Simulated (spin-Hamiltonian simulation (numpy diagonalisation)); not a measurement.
# Muon spin polarisation beside ³¹P nuclei

Without an applied field, a muon's spin precesses in the fields of nearby nuclear moments. The curve is computed for a muon at rest with two ³¹P nuclei at 1.61 Å, 126° apart, and a third at 2.84 Å, averaged over a powder.

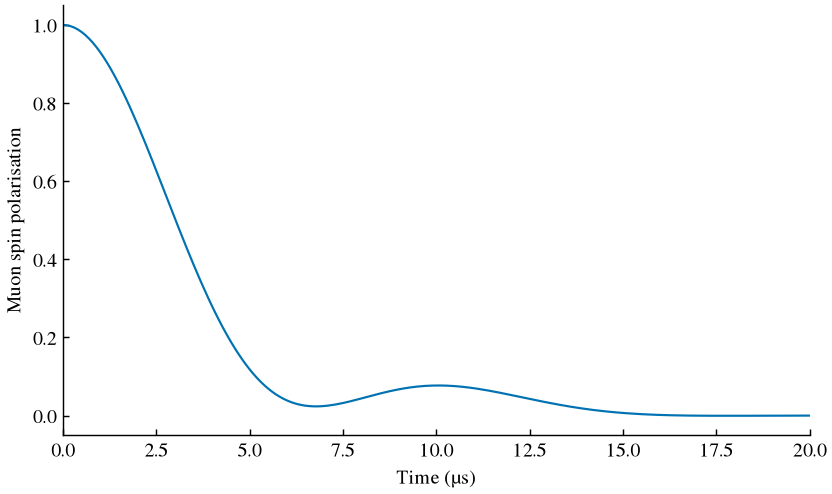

The polarisation first falls to 0.02 at 6.8 µs. Several frequencies overlap in the signal; the strongest parts are near 0.09 MHz. They scale with the dipolar frequency (μ₀/4π) h γ_μ γ_n / r³, 0.037 MHz for the nearest ³¹P nuclei, and so with 1/r³: the signal measures the distance to them. The whole curve is multiplied by a slow Gaussian damping (0.18 µs⁻¹) that stands for all other nuclei, so it tends to zero at long times.
